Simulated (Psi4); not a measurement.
# Run report: NClO (charge +1), single-point calculation

- system: NClO (nitrosyl chloride), charge +1, multiplicity 2
- method: B2PLYP/cc-pVTZ, UKS (Psi4 1.11)

The geometry is that of the parent species in another charge or spin state. The geometry comes from this level: PBE0-D4/def2-TZVP.

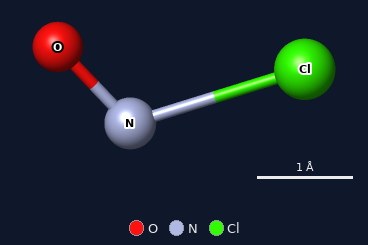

Fig. 1: The structure as given in the input (ball-and-stick view, seen at a tilt). Bond lengths as drawn: Cl–N 1.94 Å and N–O 1.13 Å.

Input (input.json):
```
{
  "schema_name": "qcschema_input",
  "schema_version": 1,
  "molecule": {
    "schema_name": "qcschema_molecule",
    "schema_version": 2,
    "symbols": ["O", "N", "Cl"],
    "geometry": [1.8898773, -0.63935104, 0.97109246, 0.09836024, -1.1329853, -0.06772778, -1.98823755, 1.77237413, -0.90336468],
    "molecular_charge": 1,
    "molecular_multiplicity": 2,
    "fix_symmetry": "c1",
    "fix_com": true,
    "fix_orientation": true
  },
  "driver": "energy",
  "model": {
    "method": "b2plyp",
    "basis": "cc-pVTZ"
  },
  "keywords": {
    "reference": "uks",
    "puream": true,
    "e_convergence": 1e-09,
    "d_convergence": 1e-08,
    "scf_type": "pk",
    "dft_radial_points": 99,
    "dft_spherical_points": 590,
    "num_frozen_docc": 7,
    "maxiter": 100
  }
}
```

Machine: 1 thread of Intel Xeon @ 2.50GHz (Skylake/Cascade Lake), 189 GiB of memory available, shared host.

Launched with:
```bash
psi4 --qcschema input.json -n 1 --memory 2200MB
```

What the program printed:
```
Psi4 1.11 release

   => Loading Basis Set <=

    Name: CC-PVTZ
    Role: ORBITAL
    Keyword: BASIS

         ---------------------------------------------------------
                                   SCF
                              UKS Reference
                        1 Threads,   2098 MiB Core
         ---------------------------------------------------------

  ==> Geometry <==

    Molecular point group: c1
    Full point group: C1

    Geometry (in Bohr), charge = 1, multiplicity = 2:

       Center              X                  Y                   Z               Mass
    ------------   -----------------  -----------------  -----------------  -----------------
         O            1.889877300000    -0.639351040000     0.971092460000    15.994914619570
         N            0.098360240000    -1.132985300000    -0.067727780000    14.003074004430
         CL          -1.988237550000     1.772374130000    -0.903364680000    34.968852682000

  Running in c1 symmetry.

  Rotational constants: A =      2.94110  B =      0.17050  C =      0.16116 [cm^-1]
  Rotational constants: A =  88171.90611  B =   5111.47915  C =   4831.39477 [MHz]
  Nuclear repulsion =   86.249462504847060

  Charge       = 1
  Multiplicity = 2
  Electrons    = 31
  Nalpha       = 16
  Nbeta        = 15

  ==> Algorithm <==

  SCF Algorithm Type is PK.
  DIIS enabled.
  MOM disabled.
  Fractional occupation disabled.
  Guess Type is SAD.
  Energy threshold   = 1.00e-09
  Density threshold  = 1.00e-08
  Integral threshold = 1.00e-12

  ==> Primary Basis <==

  Basis Set: CC-PVTZ
    Blend: CC-PVTZ
    Number of shells: 32
    Number of basis functions: 94
    Number of Cartesian functions: 109
    Spherical Harmonics?: true
    Max angular momentum: 3

  ==> DFT Potential <==

   => LibXC <=

    Version 7.1.2

   => Composite Functional: B2PLYP <=

    B2PLYP Double Hybrid Exchange-Correlation Functional

    Deriv               =              1
    GGA                 =           TRUE
    Meta                =          FALSE

    Exchange Hybrid     =           TRUE
    MP2 Hybrid          =           TRUE

   => Exchange Functionals <=

    0.4700     XC_GGA_X_B88

   => Exact (HF) Exchange <=

    0.5300               HF

   => Correlation Functionals <=

    0.7300     XC_GGA_C_LYP

   => MP2 Correlation <=

    0.2700       MP2

   => LibXC Density Thresholds  <==

    XC_GGA_C_LYP:  1.00E-14
    XC_GGA_X_B88:  1.00E-15

   => Molecular Quadrature <=

    Radial Scheme          =       TREUTLER
    Pruning Scheme         =           NONE
    Nuclear Scheme         =       TREUTLER

    Blocking Scheme        =         OCTREE
    BS radius alpha        =              1
    Pruning alpha          =              1
    Radial Points          =             99
    Spherical Points       =            590
    Total Points           =         164312
    Total Blocks           =           1262
    Max Points             =            256
    Max Functions          =             94
    Weights Tolerance      =       1.00E-15

  ==> Integral Setup <==

  Using in-core PK algorithm.
   Calculation information:
      Number of atoms:                   3
      Number of AO shells:              32
      Number of primitives:            112
      Number of atomic orbitals:       109
      Number of basis functions:        94

      Integral cutoff                 1.00e-12
      Number of threads:                 1

  Performing in-core PK
  Using 19940690 doubles for integral storage.
  We computed 139211 shell quartets total.
  Whereas there are 139656 unique shell quartets.

  ==> DiskJK: Disk-Based J/K Matrices <==

    J tasked:                  Yes
    K tasked:                  Yes
    wK tasked:                  No
    Memory [MiB]:             1174
    Schwarz Cutoff:          1E-12

  Cached 100.0% of DFT collocation blocks in 0.390 [GiB].

  Minimum eigenvalue in the overlap matrix is 2.3350606426E-03.
  Reciprocal condition number of the overlap matrix is 5.5542375733E-04.
    Using symmetric orthogonalization.

  ==> Pre-Iterations <==

  SCF Guess: Superposition of Atomic Densities via on-the-fly atomic UHF (no occupation information).

   -------------------------
    Irrep   Nso     Nmo
   -------------------------
     A         94      94
   -------------------------
    Total      94      94
   -------------------------

  ==> Iterations <==

                        Total Energy        Delta E     RMS |[F,P]|

   @UKS iter SAD:  -589.26766651371383   -5.89268e+02   0.00000e+00
   @UKS iter   1:  -589.24109326152256    2.65733e-02   4.30893e-03 ADIIS/DIIS
   @UKS iter   2:  -589.17369854913977    6.73947e-02   6.59724e-03 ADIIS/DIIS
   @UKS iter   3:  -589.32892392093981   -1.55225e-01   7.48318e-04 ADIIS/DIIS
   @UKS iter   4:  -589.33087264051937   -1.94872e-03   6.53808e-04 ADIIS/DIIS
   @UKS iter   5:  -589.33263357302155   -1.76093e-03   1.84037e-04 ADIIS/DIIS
   @UKS iter   6:  -589.33302283584510   -3.89263e-04   8.80820e-05 DIIS
   @UKS iter   7:  -589.33320205271843   -1.79217e-04   4.24452e-05 DIIS
   @UKS iter   8:  -589.33327228235339   -7.02296e-05   3.25061e-05 DIIS
   @UKS iter   9:  -589.33333642937077   -6.41470e-05   2.46336e-05 DIIS
   @UKS iter  10:  -589.33339675736534   -6.03280e-05   1.81310e-05 DIIS
   @UKS iter  11:  -589.33343513755540   -3.83802e-05   1.56189e-05 DIIS
   @UKS iter  12:  -589.33347030425125   -3.51667e-05   1.27789e-05 DIIS
   @UKS iter  13:  -589.33350020492549   -2.99007e-05   9.83952e-06 DIIS
   @UKS iter  14:  -589.33352188989545   -2.16850e-05   7.26039e-06 DIIS
   @UKS iter  15:  -589.33353289835372   -1.10085e-05   5.39844e-06 DIIS
   @UKS iter  16:  -589.33353804181343   -5.14346e-06   3.92133e-06 DIIS
   @UKS iter  17:  -589.33353967273604   -1.63092e-06   8.87385e-07 DIIS
   @UKS iter  18:  -589.33353977850811   -1.05772e-07   3.60044e-07 DIIS
   @UKS iter  19:  -589.33353978157152   -3.06341e-09   1.03683e-07 DIIS
   @UKS iter  20:  -589.33353978252671   -9.55197e-10   7.22691e-08 DIIS
   @UKS iter  21:  -589.33353978260743   -8.07177e-11   1.81805e-08 DIIS
   @UKS iter  22:  -589.33353978261425   -6.82121e-12   9.12676e-09 DIIS
  Energy and wave function converged.

  ==> Post-Iterations <==

   Electrons on quadrature grid:
      Nalpha   =   15.9999999543 ; deviation = -4.571e-08
      Nbeta    =   14.9999999599 ; deviation = -4.007e-08
      Ntotal   =   30.9999999142 ; deviation = -8.578e-08

   @Spin Contamination Metric:   5.619941512E-02
   @S^2 Expected:                7.500000000E-01
   @S^2 Observed:                8.061994151E-01
   @S   Expected:                5.000000000E-01
   @S   Observed:                5.000000000E-01

    Orbital Energies [Eh]
    ---------------------

    Alpha Occupied:

       1A   -103.279839     2A    -20.270049     3A    -15.429541
       4A    -10.262668     5A     -7.914596     6A     -7.893451
       7A     -7.892678     8A     -1.803449     9A     -1.286168
      10A     -1.140078    11A     -0.994109    12A     -0.966475
      13A     -0.953873    14A     -0.714523    15A     -0.688009
      16A     -0.687266

    Alpha Virtual:

      17A     -0.376292    18A     -0.336143    19A      0.011158
      20A      0.117105    21A      0.148950    22A      0.163997
      23A      0.175958    24A      0.196456    25A      0.197864
      26A      0.228211    27A      0.246664    28A      0.256907
      29A      0.304059    30A      0.325744    31A      0.341964
      32A      0.405467    33A      0.422122    34A      0.510056
      35A      0.602482    36A      0.784715    37A      0.893581
      38A      0.895750    39A      1.033136    40A      1.137104
      41A      1.309838    42A      1.364998    43A      1.413047
      44A      1.698871    45A      1.731746    46A      1.736371
      47A      1.742435    48A      1.787045    49A      1.814371
      50A      1.835767    51A      1.901464    52A      1.919964
      53A      1.924562    54A      1.930260    55A      2.014202
      56A      2.036823    57A      2.050401    58A      2.057034
      59A      2.060657    60A      2.182264    61A      2.309757
      62A      2.654371    63A      2.805465    64A      3.208341
      65A      3.398307    66A      3.485403    67A      3.551767
      68A      3.610078    69A      3.700980    70A      3.770018
      71A      3.851601    72A      3.861449    73A      3.984938
      74A      4.137943    75A      4.292643    76A      4.314758
      77A      4.512846    78A      4.541053    79A      4.678148
      80A      4.836570    81A      4.879368    82A      4.932236
      83A      5.399042    84A      5.426155    85A      6.000757
      86A      6.011010    87A      6.228521    88A      6.275233
      89A      6.325463    90A      6.811789    91A      6.831458
      92A      6.975177    93A      7.139122    94A     14.101620

    Beta Occupied:

       1A   -103.274467     2A    -20.256433     3A    -15.426703
       4A    -10.257542     5A     -7.894922     6A     -7.890794
       7A     -7.887910     8A     -1.785255     9A     -1.244084
      10A     -1.103733    11A     -0.945317    12A     -0.944351
      13A     -0.918182    14A     -0.677372    15A     -0.671695

    Beta Virtual:

      16A     -0.447658    17A     -0.367253    18A     -0.280803
      19A      0.021427    20A      0.140328    21A      0.152392
      22A      0.173478    23A      0.192514    24A      0.210849
      25A      0.225983    26A      0.232177    27A      0.254514
      28A      0.273688    29A      0.316755    30A      0.335009
      31A      0.365275    32A      0.427515    33A      0.427628
      34A      0.517232    35A      0.614689    36A      0.792904
      37A      0.898080    38A      0.908823    39A      1.045770
      40A      1.154752    41A      1.331669    42A      1.378008
      43A      1.429487    44A      1.721439    45A      1.735381
      46A      1.759673    47A      1.762167    48A      1.795816
      49A      1.829929    50A      1.860167    51A      1.922169
      52A      1.922799    53A      1.929293    54A      1.948242
      55A      2.032286    56A      2.059012    57A      2.063236
      58A      2.071771    59A      2.076568    60A      2.201286
      61A      2.331949    62A      2.654165    63A      2.824064
      64A      3.213743    65A      3.407284    66A      3.512206
      67A      3.558665    68A      3.625518    69A      3.696847
      70A      3.772348    71A      3.857254    72A      3.867000
      73A      3.998993    74A      4.141747    75A      4.299677
      76A      4.323469    77A      4.525930    78A      4.545676
      79A      4.688175    80A      4.854469    81A      4.902911
      82A      4.947336    83A      5.414831    84A      5.442675
      85A      6.038864    86A      6.048464    87A      6.242521
      88A      6.283652    89A      6.355402    90A      6.814863
      91A      6.846120    92A      6.984131    93A      7.150942
      94A     14.110827

    Final Occupation by Irrep:
              A
    DOCC [    15 ]
    SOCC [     1 ]
    NA   [    16 ]
    NB   [    15 ]

  @UKS Final Energy:  -589.33353978261425

   => Energetics <=

    Nuclear Repulsion Energy =             86.2494625048470596
    One-Electron Energy =                -973.0611117316291256
    Two-Electron Energy =                 318.0922945801699484
    DFT Exchange-Correlation Energy =     -20.6141851360022521
    Empirical Dispersion Energy =           0.0000000000000000
    VV10 Nonlocal Energy =                  0.0000000000000000
    Total Energy =                       -589.3335397826143662

  UHF NO Occupations:
  HONO-2 :   14  A 1.9987209
  HONO-1 :   15  A 1.9744666
  HONO-0 :   16  A 1.0000000
  LUNO+0 :   17  A 0.0255334
  LUNO+1 :   18  A 0.0012791
  LUNO+2 :   19  A 0.0006573
  LUNO+3 :   20  A 0.0004884

Computation Completed

Properties will be evaluated at   0.000000,   0.000000,   0.000000 [a0]

Properties computed using the SCF density matrix

 Multipole Moments:

 ------------------------------------------------------------------------------------
     Multipole            Electronic (a.u.)      Nuclear  (a.u.)        Total (a.u.)
 ------------------------------------------------------------------------------------

 L = 1.  Multiply by 2.5417464519 to convert [e a0] to [Debye]
 Dipole X            :         17.8227746          -17.9924983           -0.1697237
 Dipole Y            :        -16.9631774           17.0846548            0.1214773
 Dipole Z            :          7.9822315           -8.0625543           -0.0803229
 Magnitude           :                                                    0.2236396

 ------------------------------------------------------------------------------------

	total time  =         40 seconds =       0.67 minutes

   => Loading Basis Set <=

    Name: (CC-PVTZ AUX)
    Role: RIFIT
    Keyword: DF_BASIS_MP2

	 --------------------------------------------------------
	                          DF-MP2
	      2nd-Order Density-Fitted Moller-Plesset Theory
	              UMP2 Wavefunction,   1 Threads

	 --------------------------------------------------------

	 --------------------------------------------------------
	                 NBF =    94, NAUX =   284
	 --------------------------------------------------------
	   CLASS    FOCC     OCC    AOCC    AVIR     VIR    FVIR
	   ALPHA       7      16       9      78      78       0
	    BETA       7      15       8      79      79       0
	 --------------------------------------------------------

	-----------------------------------------------------------
	 ==================> DF-MP2 Energies <====================
	-----------------------------------------------------------
	 Reference Energy          =    -589.3335397826142525 [Eh]
	 Singles Energy            =      -0.0000000000000000 [Eh]
	 Same-Spin Energy          =      -0.1998000277689784 [Eh]
	 Opposite-Spin Energy      =      -0.5522589503948810 [Eh]
	 Correlation Energy        =      -0.7520589781638594 [Eh]
	 Total Energy              =    -590.0855987607781117 [Eh]
	-----------------------------------------------------------
	 ================> DF-SCS-MP2 Energies <==================
	-----------------------------------------------------------
	 SCS Same-Spin Scale       =       0.3333333333333333 [-]
	 SCS Opposite-Spin Scale   =       1.2000000000000000 [-]
	 SCS Same-Spin Energy      =      -0.0666000092563261 [Eh]
	 SCS Opposite-Spin Energy  =      -0.6627107404738573 [Eh]
	 SCS Correlation Energy    =      -0.7293107497301834 [Eh]
	 SCS Total Energy          =    -590.0628505323444415 [Eh]
	-----------------------------------------------------------

    B2PLYP Energy Summary
    ---------------------
    DFT Reference Energy                  =  -589.3335397826142525
    Scaled MP2 Correlation                =    -0.2030559241042420
    @Final double-hybrid DFT total energy =  -589.5365957067184581

	total time  =          0 seconds =       0.00 minutes

    Psi4 run time: 0:00:39.97
```

File result.json:
```
{
 "driver": "energy",
 "model": {
  "method": "b2plyp",
  "basis": "cc-pVTZ"
 },
 "success": true,
 "return_result": -589.5365957067185,
 "properties": {
  "calcinfo_nbasis": 94,
  "calcinfo_nmo": 94,
  "calcinfo_nalpha": 16,
  "calcinfo_nbeta": 15,
  "calcinfo_natom": 3,
  "nuclear_repulsion_energy": 86.24946250484706,
  "return_energy": -589.5365957067185,
  "scf_one_electron_energy": -973.0611117316291,
  "scf_two_electron_energy": 318.09229458016995,
  "scf_xc_energy": -20.614185136002252,
  "scf_dipole_moment": [-0.16972371030242428, 0.12147734218626027, -0.08032288639865826],
  "scf_total_energy": -589.3335397826143,
  "scf_iterations": 22
 }
}
```

Summary:

```tsv
quantity	value
outcome	converged
total energy	−589.536596 hartree
SCF energy	−589.333540 hartree
basis functions	94
⟨S²⟩	0.806
wall time	43 s
peak memory	0.96 GiB
```
